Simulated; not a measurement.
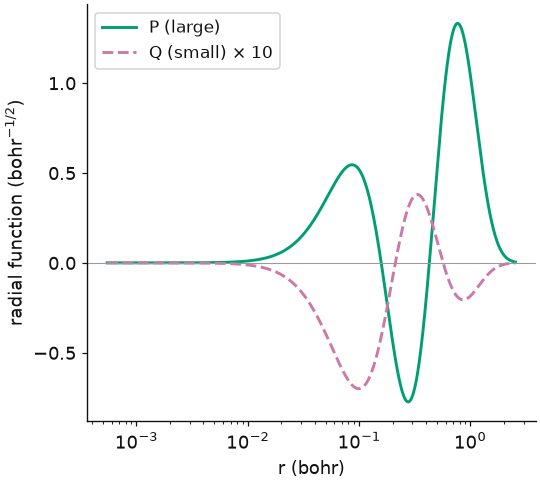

System: the U¹⁹⁺ ion, configuration [Xe] 4f14 5d5 (5d3/2: 4, 5d5/2: 1). Method: Dirac Kohn-Sham, exchange-only PBE, spin-unpolarised, spherical densities, finite nucleus; computed with the in-house radial solver.

The plot shows the large and small radial components of one occupied spinor.

### Which spinor (n, l, j) is it?

It is 5d5/2. The spinor has κ = −3: the large component has l = 2 and 2 radial nodes (r = 0.158 and 0.427 bohr), the small one has l = 3. The small component carries 0.088 % of the norm; ⟨r⟩ = 0.805 bohr and the eigenvalue is −443.2 eV. The nodes of P give n − l − 1 and its extent picks the shell; Q has as many nodes as P for κ < 0 and one more for κ > 0.

Time and hardware: the run behind this took 0.16 s of wall time on one thread (processor not recorded).
